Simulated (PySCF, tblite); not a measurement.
# C4H5B: changes of charge, electronic excitations, EPR parameters, part 2 of 4

tblite 0.8.0 and PySCF 2.14.0. Atoms count from 0. Earlier steps stand in the parts before.

### 11 Optimising the geometry with GFN2-xTB

This step treats C4H5B− (doublet), labelled `[BH-]1C=CC=C1` (the label fixes atoms and charge, not where charge and spin sit).

The job: settings as JSON, then the geometry in Å.

```
{"job": {"kind": "relax", "xc": "GFN2-xTB", "basis": "xTB"}, "charge": -1, "multiplicity": 2}
B     -0.066400     1.297700     0.109600
C     -1.246200     0.269300    -0.161400
C     -0.657500    -0.959200    -0.184500
C      0.794700    -0.859800    -0.009500
C      1.194400     0.384300     0.200500
H     -0.169600     2.459800     0.211600
H     -2.294100     0.426900    -0.271400
H     -1.161100    -1.886900    -0.343000
H      1.421700    -1.767900     0.001800
H      2.219600     0.654600     0.356300
```

Standard output:

```text
step      E/eV     max force
  0    -338.30897    3.226
  1    -338.45704    1.416
  2    -338.48326    0.332
  3    -338.48733    0.184
  4    -338.49098    0.159
  5    -338.49255    0.100
  6    -338.49300    0.047
  7    -338.49314    0.028
  8    -338.49319    0.022
  9    -338.49323    0.022
 10    -338.49327    0.017
 11    -338.49330    0.014
 12    -338.49332    0.012
 13    -338.49334    0.012
 14    -338.49335    0.010
```

The steps of the relaxation:

| step | energy from step 0 (eV) | largest force (eV/Å) |
| --- | --- | --- |
| 0 | 0.0000 | 3.2256 |
| 1 | -0.1481 | 1.4162 |
| 2 | -0.1743 | 0.3318 |
| 3 | -0.1784 | 0.1835 |
| 4 | -0.1820 | 0.1595 |
| 5 | -0.1836 | 0.1001 |
| 6 | -0.1840 | 0.0472 |
| 7 | -0.1842 | 0.0275 |
| 8 | -0.1842 | 0.0218 |
| 9 | -0.1843 | 0.0216 |
| 10 | -0.1843 | 0.0171 |
| 11 | -0.1843 | 0.0143 |
| 12 | -0.1843 | 0.0121 |
| 13 | -0.1844 | 0.0119 |
| 14 | -0.1844 | 0.0100 |

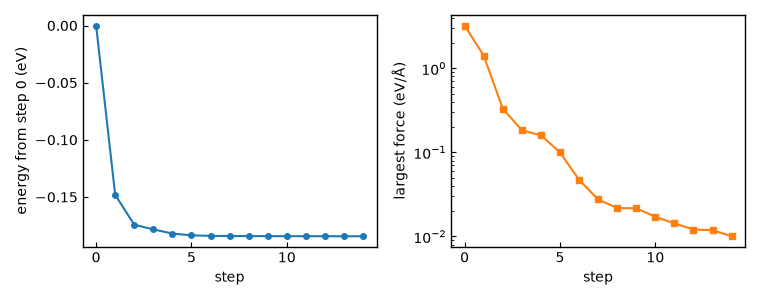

Energy and force, step by step.

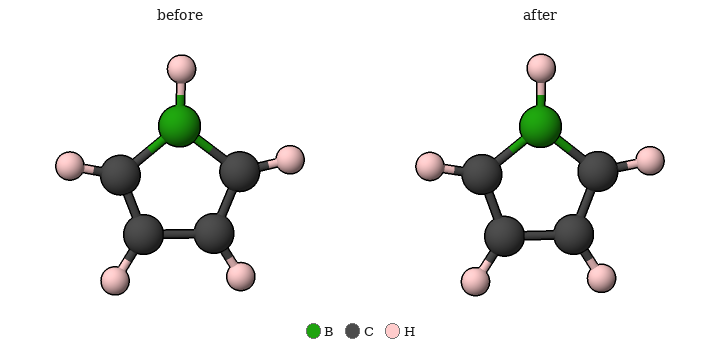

The geometry before (left) and after (right).

Distances of close pairs at the start and the end, largest changes first:

| bond | before (Å) | after (Å) | change (Å) |
| --- | --- | --- | --- |
| B0–C1 | 1.588 | 1.535 | -0.054 |
| C3–C4 | 1.323 | 1.374 | +0.050 |
| C2–C3 | 1.466 | 1.431 | -0.035 |
| C1–H6 | 1.065 | 1.094 | +0.029 |
| B0–H5 | 1.171 | 1.199 | +0.028 |
| C2–H7 | 1.067 | 1.092 | +0.025 |
| B0–C4 | 1.560 | 1.535 | -0.025 |
| C4–H9 | 1.072 | 1.095 | +0.023 |

The end geometry stands in the next job.

### 12 Harmonic vibrations with GFN2-xTB

The job: settings as JSON, then the geometry in Å.

```
{"job": {"kind": "ir", "xc": "GFN2-xTB", "basis": "xTB"}, "charge": -1, "multiplicity": 2}
B     -0.081823     1.296234     0.107964
C     -1.208415     0.284741    -0.142636
C     -0.643055    -0.965950    -0.190811
C      0.772344    -0.890800     0.004445
C      1.169859     0.411192     0.187495
H     -0.159863     2.487995     0.215938
H     -2.286387     0.418863    -0.273866
H     -1.168248    -1.909929    -0.353911
H      1.418113    -1.772282     0.001038
H      2.223007     0.658554     0.354233
```

Standard output:

```text
mode    cm-1     km/mol
  1     398.5      0.10
  2     477.0      0.00
  3     626.5     44.69
  4     700.3      1.87
  5     713.6      0.07
  6     727.2     40.28
  7     734.2      0.90
  8     812.3      0.27
  9     813.9      0.04
 10     857.4     21.04
 11     969.7      7.88
 12    1089.7      0.85
 13    1103.5     14.72
 14    1115.6      2.88
 15    1118.8      5.20
 16    1265.9      1.77
 17    1379.4      2.50
 18    1485.6     99.04
 19    1487.8      3.43
 20    2322.9    659.49
 21    2862.1    150.68
 22    2867.7    326.86
 23    2882.5    797.03
 24    2920.5    173.98
ZPE 189.803  H(298)-E 203.665  G(298)-E 120.011 kJ/mol  S 280.57 J/(mol K)
```

Which atoms move in the most intense modes:

| cm⁻¹ | km/mol | atoms |
| --- | --- | --- |
| 626 | 44.7 | H5 40 %, B0 24 % |
| 727 | 40.3 | H8 24 %, H7 21 %, B0 14 %, H5 13 % |
| 1486 | 99.0 | C3 33 %, C4 20 %, C2 20 %, C1 11 % |
| 2323 | 659.5 | H5 91 % |
| 2862 | 150.7 | H9 45 %, H8 30 % |
| 2868 | 326.9 | H6 46 %, H7 28 %, H9 15 % |
| 2882 | 797.0 | H8 29 %, H7 22 %, H6 21 %, H9 20 % |
| 2920 | 174.0 | H7 33 %, H8 29 %, H6 16 %, H9 13 % |

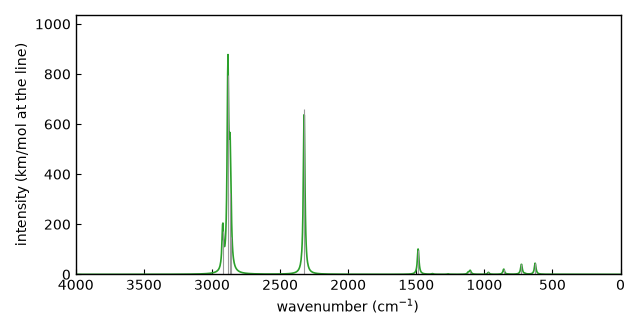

The infrared spectrum from these modes, unscaled. Lines are broadened to a width of 14 cm⁻¹ (Lorentzian).

### 13 Single point (C4H5B): PBE0-D3(BJ)/ma-def2-TZVP

Geometry: GFN2-xTB, that of another charge or spin state.

The job, as its differences from that of step 12:

```diff
@@ -1,2 +1,2 @@
-{"job": {"kind": "ir", "xc": "GFN2-xTB", "basis": "xTB"}, "charge": -1, "multiplicity": 2}
+{"job": {"kind": "sp", "xc": "PBE0", "basis": "ma-def2-TZVP", "d3": "d3bj", "grid": 2}, "charge": 0, "multiplicity": 1}
 B     -0.081823     1.296234     0.107964
```

Standard output:

```text
coarse grid: 8536 points
cycle   1  E = -180.0089363157  dE =  6.818e-01  |g| = 4.152e-01  |ddm| = 2.563e+00
cycle   2  E = -179.9652594224  dE =  4.368e-02  |g| = 5.774e-01  |ddm| = 9.284e-01
cycle   3  E = -180.0510950558  dE = -8.584e-02  |g| = 1.343e-01  |ddm| = 7.336e-01
cycle   4  E = -180.0556238827  dE = -4.529e-03  |g| = 4.022e-02  |ddm| = 1.098e-01
cycle   5  E = -180.0560528829  dE = -4.290e-04  |g| = 3.387e-03  |ddm| = 2.964e-02
cycle   6  E = -180.0560553854  dE = -2.503e-06  |g| = 7.198e-04  |ddm| = 5.270e-03
final grid: 82904 points
cycle   7  E = -180.0438387246  dE = -3.818e-05  |g| = 6.213e-03  |ddm| = 8.850e-02
cycle   8  E = -180.0438353436  dE =  3.381e-06  |g| = 7.101e-03  |ddm| = 1.313e-02
cycle   9  E = -180.0438485621  dE = -1.322e-05  |g| = 1.086e-03  |ddm| = 6.099e-03
cycle  10  E = -180.0438488024  dE = -2.402e-07  |g| = 5.491e-04  |ddm| = 1.174e-03
cycle  11  E = -180.0438488818  dE = -7.942e-08  |g| = 3.089e-05  |ddm| = 4.101e-04
cycle  12  E = -180.0438488819  dE = -1.738e-10  |g| = 1.620e-05  |ddm| = 6.551e-05
converged SCF energy = -180.0438488819
```

Run time: 5.7 s. Hardware: 1 thread of Arm Neoverse V2, shared host; peak memory 0.6 GiB.

### 14 Single point (C₄H₅B− (doublet), [BH-]1C=CC=C1): PBE0-D3(BJ)/ma-def2-TZVP

Geometry: GFN2-xTB.

The job, as its differences from that of step 13:

```diff
@@ -1,2 +1,2 @@
-{"job": {"kind": "sp", "xc": "PBE0", "basis": "ma-def2-TZVP", "d3": "d3bj", "grid": 2}, "charge": 0, "multiplicity": 1}
+{"job": {"kind": "sp", "xc": "PBE0", "basis": "ma-def2-TZVP", "d3": "d3bj", "grid": 2}, "charge": -1, "multiplicity": 2}
 B     -0.081823     1.296234     0.107964
```

Standard output:

```text
final grid: 82904 points
cycle   1  E = -180.0443939746  dE =  1.981e-02  |g| = 2.960e-01  |ddm| = 9.821e-01
cycle   2  E = -180.0096819420  dE =  3.471e-02  |g| = 3.953e-01  |ddm| = 1.013e+00
cycle   3  E = -180.0962077397  dE = -8.653e-02  |g| = 1.992e-02  |ddm| = 4.041e-01
cycle   4  E = -180.0964212938  dE = -2.136e-04  |g| = 9.067e-03  |ddm| = 3.967e-02
cycle   5  E = -180.0964675903  dE = -4.630e-05  |g| = 3.938e-03  |ddm| = 1.396e-02
cycle   6  E = -180.0964759599  dE = -8.370e-06  |g| = 1.351e-03  |ddm| = 4.839e-03
cycle   7  E = -180.0964773396  dE = -1.380e-06  |g| = 3.626e-04  |ddm| = 2.181e-03
cycle   8  E = -180.0964776085  dE = -2.689e-07  |g| = 1.099e-04  |ddm| = 1.256e-03
cycle   9  E = -180.0964776512  dE = -4.278e-08  |g| = 4.085e-05  |ddm| = 5.332e-04
cycle  10  E = -180.0964776564  dE = -5.169e-09  |g| = 2.776e-05  |ddm| = 2.143e-04
converged SCF energy = -180.0964776564
```

Wall time 11 s (1 thread of Arm Neoverse V2, shared host); peak memory 0.65 GiB.

### 15 Changes of charge: PBE0-D3(BJ)/ma-def2-TZVP

This step combines the energies above: geometries from GFN2-xTB, zero-point and thermal terms from GFN2-xTB.

The job: settings as JSON, then the geometry in Å.

```
{"job": {"kind": "rx", "dirs": [1, -1], "level": {"xc": "PBE0", "basis": "ma-def2-TZVP", "d3": "d3bj"}}, "charge": 0, "multiplicity": 1}
B     -0.082610     1.303776     0.114907
C     -1.235515     0.260603    -0.138362
C     -0.674997    -0.951576    -0.187665
C      0.797216    -0.874456     0.011065
C      1.197587     0.388109     0.189174
H     -0.158568     2.461483     0.220338
H     -2.294480     0.421035    -0.260427
H     -1.172513    -1.895886    -0.348065
H      1.412706    -1.761070     0.003017
H      2.228940     0.657290     0.350964
```

Output (the driver's rows laid out field by field):

```text
ionisation and electron attachment, PBE0-D3(BJ)/ma-def2-TZVP // GFN2-xTB

row 1
  change                  oxidation
  charge                  1
  multiplicity            2
  vertical_ev             8.6693
  vertical_s2             0.761
  formula                 C4H5B
  smiles                  B1[CH][CH+]C=C1
  kept                    yes
  pieces                  1
  point_group             Cs
  adiabatic_electronic_ev 8.4871
  adiabatic_ev            8.4293
  free_energy_ev          8.4011
  s2                      0.765
  bonds_moved             2 3 1.488 1.438; 3 4 1.336 1.376; 1 2 1.336 1.376; 0 4 1.576 1.559
  spin_on                 4 C 0.436; 1 C 0.436; 2 C 0.09; 3 C 0.09
  charge_moved            1 C 0.205; 4 C 0.205; 3 C 0.093; 2 C 0.092
  vertical_back_ev        7.9576
  relaxation_parent_ev    0.5294
  relaxation_ion_ev       0.1822
  reorganisation_ev       0.7116

row 2
  change                  reduction
  charge                  -1
  multiplicity            2
  vertical_ev             1.1151
  vertical_s2             0.755
  formula                 C4H5B
  smiles                  [BH-]1C=CC=C1
  kept                    yes
  pieces                  1
  point_group             C2v
  adiabatic_electronic_ev 1.2222
  adiabatic_ev            1.2828
  free_energy_ev          1.2843
  s2                      0.755
  bonds_moved             2 3 1.488 1.431; 0 4 1.576 1.535; 0 1 1.575 1.535; 3 4 1.336 1.374
  spin_on                 0 B 0.497; 2 C 0.195; 3 C 0.194
  charge_moved            0 B -0.342; 3 C -0.113; 2 C -0.113
  vertical_back_ev        1.4321
  relaxation_parent_ev    0.2099
  relaxation_ion_ev       0.1071
  reorganisation_ev       0.317
```

Run time: 61 s. Hardware: 1 thread of Arm Neoverse V2, shared host; peak memory 0.65 GiB.

Energy taken up on oxidation, or given off on reduction (eV; adiabatic with zero-point energy):

| change | product | vertical | adiabatic | free energy | reorganisation | ⟨S²⟩ |
| --- | --- | --- | --- | --- | --- | --- |
| oxidation (multiplicity 2) | B1[CH][CH+]C=C1 | 8.67 | 8.43 | 8.40 | 0.71 | 0.77 |
| reduction (multiplicity 2) | [BH-]1C=CC=C1 | 1.12 | 1.28 | 1.28 | 0.32 | 0.76 |

On oxidation to multiplicity 2 charge changes most on C1 (+0.20 e), C4 (+0.20 e), C3 (+0.09 e); the spin sits on C4 (0.44), C1 (0.44), C2 (0.09); the bond C2–C3 goes from 1.488 to 1.438 Å.

On reduction to multiplicity 2 charge changes most on B0 (-0.34 e), C3 (-0.11 e), C2 (-0.11 e); the spin sits on B0 (0.50), C2 (0.20), C3 (0.19); the bond C2–C3 goes from 1.488 to 1.431 Å.

### 16 Electronic excitations: TDDFT PBE0/def2-SVPD

The job, as its differences from that of step 15:

```diff
@@ -1,2 +1,2 @@
-{"job": {"kind": "rx", "dirs": [1, -1], "level": {"xc": "PBE0", "basis": "ma-def2-TZVP", "d3": "d3bj"}}, "charge": 0, "multiplicity": 1}
+{"job": {"kind": "uv", "xc": "PBE0", "basis": "def2-SVPD", "nstates": 6, "ntriplets": 0}, "charge": 0, "multiplicity": 1}
 B     -0.082610     1.303776     0.114907
```

Level: TDDFT PBE0/def2-SVPD, vertical, gas phase, core orbitals frozen in the response.

Standard output:

```text
coarse grid: 8536 points
cycle   1  E = -179.7916471750  dE =  6.369e-01  |g| = 3.770e-01  |ddm| = 6.158e+00
cycle   2  E = -179.7679217967  dE =  2.373e-02  |g| = 4.822e-01  |ddm| = 1.609e+00
cycle   3  E = -179.8286081529  dE = -6.069e-02  |g| = 1.069e-01  |ddm| = 9.413e-01
cycle   4  E = -179.8315559703  dE = -2.948e-03  |g| = 3.163e-02  |ddm| = 2.687e-01
cycle   5  E = -179.8318325304  dE = -2.766e-04  |g| = 2.781e-03  |ddm| = 7.077e-02
cycle   6  E = -179.8318343183  dE = -1.788e-06  |g| = 5.950e-04  |ddm| = 9.138e-03
final grid: 82904 points
cycle   7  E = -179.8602818097  dE = -2.359e-05  |g| = 5.972e-03  |ddm| = 1.004e-01
cycle   8  E = -179.8602795718  dE =  2.238e-06  |g| = 6.722e-03  |ddm| = 2.672e-02
cycle   9  E = -179.8602920358  dE = -1.246e-05  |g| = 7.957e-04  |ddm| = 1.314e-02
cycle  10  E = -179.8602921888  dE = -1.530e-07  |g| = 3.143e-04  |ddm| = 2.284e-03
cycle  11  E = -179.8602922153  dE = -2.647e-08  |g| = 2.442e-05  |ddm| = 5.720e-04
cycle  12  E = -179.8602922154  dE = -1.342e-10  |g| = 1.247e-05  |ddm| = 1.134e-04
converged SCF energy = -179.8602922154

Static polarisability (au): isotropic 54.623, principal 37.447 59.759 66.663

Singlet excitations
state   eV       nm        f      main configurations
  1   2.2829    543.1   0.00324   H->L 0.99
  2   4.3120    287.5   0.00000   H-1->L 1.00
  3   4.6237    268.1   0.00102   H-2->L 0.99
  4   5.6825    218.2   0.00002   H-4->L 0.99
  5   5.9758    207.5   0.05639   H-3->L 0.81, H->L+3 0.18
  6   6.3830    194.2   0.00000   H->L+1 0.97
```

It took 5.9 s on 1 thread of Arm Neoverse V2, shared host; peak memory 0.55 GiB.

Frontier orbitals and where they lie:

| orbital | eV | atoms |
| --- | --- | --- |
| HOMO−3 | -9.96 | C2 25 %, C3 24 %, C1 17 % |
| HOMO−2 | -9.39 | B0 31 %, H5 19 %, C3 10 % |
| HOMO−1 | -9.11 | B0 28 %, C1 24 %, C4 24 % |
| HOMO | -6.61 | C4 25 %, C1 25 %, C3 19 % |
| LUMO | -2.99 | B0 29 %, C2 17 %, C3 17 % |
| LUMO+1 | 0.93 | B0 43 %, C2 11 %, C3 11 % |
| LUMO+2 | 1.51 | B0 30 %, H8 14 %, H7 14 % |

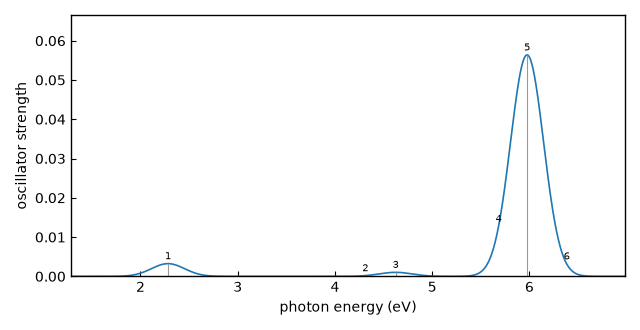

Absorption spectrum from the 6 singlet states computed; above the last one it falls off for lack of states. Lines are broadened to a width of 0.40 eV (Gaussian).

Ground-state properties from the same run:

| property | computed |
| --- | --- |
| dipole moment (D) | 0.96 |
| polarisability (Å³) | 8.09 |
| HOMO–LUMO gap (eV) | 3.62 |
| −ε(HOMO) (eV) | 6.61 |

### 17 EPR parameters (C₄H₅B+ (doublet), B1[CH][CH+]C=C1): UKS B3LYP, pcH-1 on B C H

The job: settings as JSON, then the geometry in Å.

```
{"job": {"kind": "epr", "basis": "pcH-1"}, "charge": 1, "multiplicity": 2}
B     -0.090128     1.266370     0.181651
C     -1.184033     0.310471    -0.384444
C     -0.659339    -0.931886    -0.112009
C      0.762915    -0.856387     0.084640
C      1.209756     0.437716    -0.052337
H     -0.242994     2.119498     0.953953
H     -2.171751     0.498481    -0.775326
H     -1.225305    -1.852638    -0.058368
H      1.385471    -1.713990     0.303381
H      2.241505     0.733156    -0.162016
```

Level: UKS B3LYP, pcH-1 on B C H, non-relativistic, mean-field spin-orbit, GIAO.

Standard output:

```text
UKS, coarse grid
  cycle   1  E = -179.90605566  |g| = 1.26e-01
  cycle   2  E = -179.90543881  |g| = 1.37e-01
  cycle   3  E = -179.91427678  |g| = 5.48e-02
  cycle   4  E = -179.91592613  |g| = 5.64e-03
  cycle   5  E = -179.91595723  |g| = 2.59e-03
  cycle   6  E = -179.91596700  |g| = 1.26e-03
  cycle   7  E = -179.91596973  |g| = 3.72e-04
UKS, final grid
  cycle   1  E = -179.91596095  |g| = 3.26e-04
  cycle   2  E = -179.91596093  |g| = 5.02e-04
  cycle   3  E = -179.91596107  |g| = 8.94e-05
  cycle   4  E = -179.91596108  |g| = 5.81e-05
  cycle   5  E = -179.91596109  |g| = 1.50e-05
E = -179.91596109 Eh   <S^2> = 0.7600 (exact 0.7500)
g shifts (ppm)      1          2          3
  rmc          -145       -145       -145
  gc             -8         37         35
  oz_so         -76         98        725
  total        -228        -10        616
hyperfine (MHz)  atom isotope    a_iso     a_fc   dipolar eigenvalues
    0   11B     -27.57     -27.57     -3.10      0.03      3.07
    1   13C      53.54      53.54    -38.81    -36.76     75.57
    2   13C      -2.62      -2.62    -10.92     -9.14     20.06
    3   13C      -2.56      -2.56    -10.91     -9.13     20.03
    4   13C      53.59      53.59    -38.80    -36.76     75.57
    5    1H     -10.98     -10.98     -3.16     -0.97      4.13
    6    1H     -13.55     -13.55    -18.02     -3.60     21.62
    7    1H      -1.69      -1.69     -7.46     -3.33     10.79
    8    1H      -1.76      -1.76     -7.45     -3.33     10.78
    9    1H     -13.58     -13.58    -18.02     -3.60     21.62
```

Run time: 14 s. Hardware: 1 thread of Arm Neoverse V2, shared host; peak memory 0.61 GiB.

Principal g values 2.00209, 2.00231, 2.00294; g(iso) = 2.00245, against 2.00232 for a free electron.

Hyperfine couplings; where a row names several nuclei, a(iso) is their mean (it holds for fast rotation or exchange) and the dipolar term the largest among them:

| nuclei | isotope | a(iso) (MHz) | a(iso) (G, at g = 2.0023) | largest dipolar term (MHz) |
| --- | --- | --- | --- | --- |
| C1, C4 | 13C | 53.6 | 19.1 | 75.6 |
| B0 | 11B | -27.6 | -9.8 | -3.1 |
| H6, H9 | 1H | -13.6 | -4.8 | 21.6 |
| H5 | 1H | -11.0 | -3.9 | 4.1 |
| C2, C3 | 13C | -2.6 | -0.9 | 20.1 |
| H7, H8 | 1H | -1.7 | -0.6 | 10.8 |

Mulliken spin populations:

| atom | value (e) |
| --- | --- |
| B0 | -0.05 |
| C1 | 0.45 |
| C2 | 0.09 |
| C3 | 0.09 |
| C4 | 0.45 |
| H5 | 0.00 |
| H6 | -0.01 |
| H7 | 0.00 |
| H8 | 0.00 |
| H9 | -0.01 |

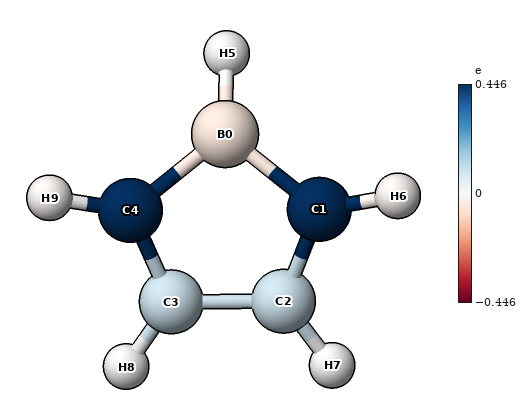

Mulliken spin populations, as colours on the atoms.

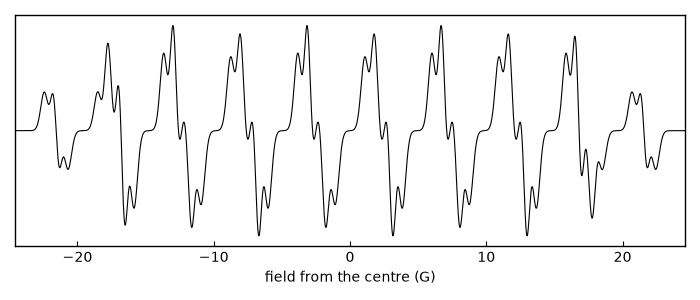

First-order isotropic spectrum (first derivative, main isotopes with spin only, couplings over 0.8 MHz, Gaussian width 0.3 G; couplings of the frozen geometry, rotation of groups not averaged beyond the rows shown).

### 18 EPR parameters (C₄H₅B− (doublet), [BH-]1C=CC=C1): UKS B3LYP, pcH-1 on B C H

The job: settings as JSON, then the geometry in Å.

```
{"job": {"kind": "epr", "basis": "pcH-1"}, "charge": -1, "multiplicity": 2}
B     -0.081823     1.296234     0.107964
C     -1.208415     0.284741    -0.142636
C     -0.643055    -0.965950    -0.190811
C      0.772344    -0.890800     0.004445
C      1.169859     0.411192     0.187495
H     -0.159863     2.487995     0.215938
H     -2.286387     0.418863    -0.273866
H     -1.168248    -1.909929    -0.353911
H      1.418113    -1.772282     0.001038
H      2.223007     0.658554     0.354233
```

Method: UKS B3LYP, pcH-1 on B C H, non-relativistic, mean-field spin-orbit, GIAO.

Standard output:

```text
UKS, coarse grid
  cycle   1  E = -180.13343273  |g| = 4.70e-01
  cycle   2  E = -180.00698942  |g| = 6.85e-01
  cycle   3  E = -180.26949387  |g| = 5.11e-02
  cycle   4  E = -180.26942746  |g| = 5.28e-02
  cycle   5  E = -180.27085286  |g| = 6.66e-03
  cycle   6  E = -180.27087836  |g| = 2.14e-03
  cycle   7  E = -180.27088178  |g| = 6.11e-04
UKS, final grid
  cycle   1  E = -180.27088168  |g| = 4.69e-04
  cycle   2  E = -180.27088171  |g| = 5.28e-04
  cycle   3  E = -180.27088187  |g| = 7.04e-05
  cycle   4  E = -180.27088187  |g| = 7.77e-05
  cycle   5  E = -180.27088188  |g| = 2.38e-05
E = -180.27088188 Eh   <S^2> = 0.7527 (exact 0.7500)
g shifts (ppm)      1          2          3
  rmc          -101       -101       -101
  gc              3         28         16
  oz_so           4         15        668
  total         -95        -59        583
hyperfine (MHz)  atom isotope    a_iso     a_fc   dipolar eigenvalues
    0   11B      16.35      16.35    -21.27    -21.06     42.33
    1   13C     -13.68     -13.68     -7.65     -6.46     14.11
    2   13C       7.43       7.43    -17.43    -16.54     33.97
    3   13C       7.37       7.37    -17.39    -16.50     33.90
    4   13C     -13.63     -13.63     -7.69     -6.50     14.19
    5    1H     -25.58     -25.58    -11.39      0.66     10.73
    6    1H      -6.11      -6.11     -4.98     -2.06      7.04
    7    1H     -14.96     -14.96     -9.72     -1.63     11.35
    8    1H     -14.93     -14.93     -9.70     -1.64     11.33
    9    1H      -6.15      -6.15     -5.00     -2.06      7.06
```

Run time: 15 s. Hardware: 1 thread of Arm Neoverse V2, shared host; peak memory 0.61 GiB.

Principal g values 2.00222, 2.00226, 2.00290; g(iso) = 2.00246, against 2.00232 for a free electron.

Mean a(iso) over the nuclei that a row names, and the largest dipolar term of the row (other rows stand at the frozen geometry):

| nuclei | isotope | a(iso) (MHz) | a(iso) (G, at g = 2.0023) | largest dipolar term (MHz) |
| --- | --- | --- | --- | --- |
| H5 | 1H | -25.6 | -9.1 | -11.4 |
| B0 | 11B | 16.3 | 5.8 | 42.3 |
| H7, H8 | 1H | -14.9 | -5.3 | 11.4 |
| C1, C4 | 13C | -13.7 | -4.9 | 14.2 |
| C2, C3 | 13C | 7.4 | 2.6 | 34.0 |
| H6, H9 | 1H | -6.1 | -2.2 | 7.1 |

Mulliken spin populations:

| atom | value (e) |
| --- | --- |
| B0 | 0.52 |
| C1 | 0.08 |
| C2 | 0.19 |
| C3 | 0.19 |
| C4 | 0.08 |
| H5 | -0.03 |
| H6 | 0.00 |
| H7 | -0.01 |
| H8 | -0.01 |
| H9 | 0.00 |

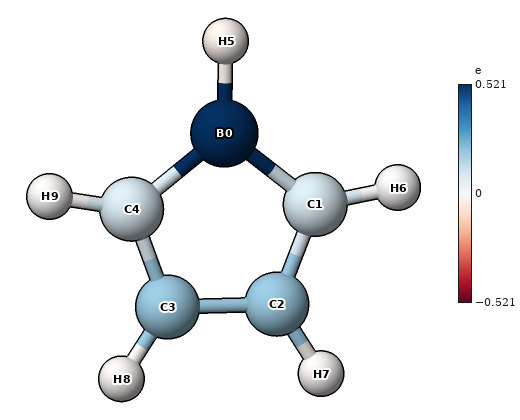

Mulliken spin populations, as colours on the atoms.

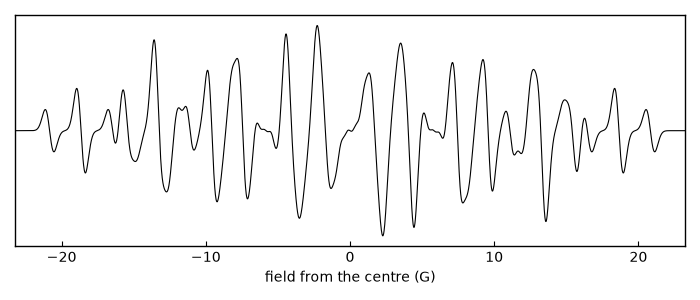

First-order isotropic spectrum (first derivative, main isotopes with spin only, couplings over 0.8 MHz, Gaussian width 0.3 G; couplings of the frozen geometry, rotation of groups not averaged beyond the rows shown).

[end of part 2 of 4]
